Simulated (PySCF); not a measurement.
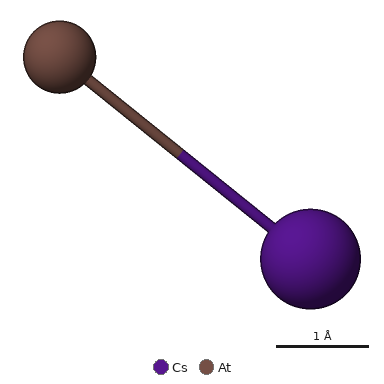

A diatomic species, drawn at its CCSD/def2-SVP bond length. Charge 0, singlet. Program: PySCF 2.14.0; Cs def2-SVP with ECP46, At def2-SVP with ECP60; scalar-relativistic core potentials.

Give the equilibrium distance, the harmonic wavenumber and the dissociation energy to ground-configuration atoms with B2PLYP/def2-SVP; BHandHLYP/def2-SVP; CCSD(T)/def2-SVP; CCSD/def2-SVP; HF/def2-SVP; MP2/def2-SVP; PBE/def2-SVP; PW91/def2-SVP; SCS-MP2/def2-SVP.

The species is CsAt.

```json
{"level": "B2PLYP/def2-SVP", "r_e (Å)": "3.508", "ω_e (cm⁻¹)": "100", "D_e (eV)": "3.14"}
{"level": "BHandHLYP/def2-SVP", "r_e (Å)": "3.502", "ω_e (cm⁻¹)": "100", "D_e (eV)": "3.15"}
{"level": "CCSD(T)/def2-SVP", "r_e (Å)": "3.527", "ω_e (cm⁻¹)": "100", "D_e (eV)": "2.99"}
{"level": "CCSD/def2-SVP", "r_e (Å)": "3.531", "ω_e (cm⁻¹)": "100", "D_e (eV)": "2.97"}
{"level": "HF/def2-SVP", "r_e (Å)": "3.575", "ω_e (cm⁻¹)": "95", "D_e (eV)": "2.51"}
{"level": "MP2/def2-SVP", "r_e (Å)": "3.524", "ω_e (cm⁻¹)": "100", "D_e (eV)": "3.10"}
{"level": "PBE/def2-SVP", "r_e (Å)": "3.477", "ω_e (cm⁻¹)": "100", "D_e (eV)": "3.22"}
{"level": "PW91/def2-SVP", "r_e (Å)": "3.475", "ω_e (cm⁻¹)": "100", "D_e (eV)": "3.28"}
{"level": "SCS-MP2/def2-SVP", "r_e (Å)": "3.535", "ω_e (cm⁻¹)": "99", "D_e (eV)": "3.04"}
```
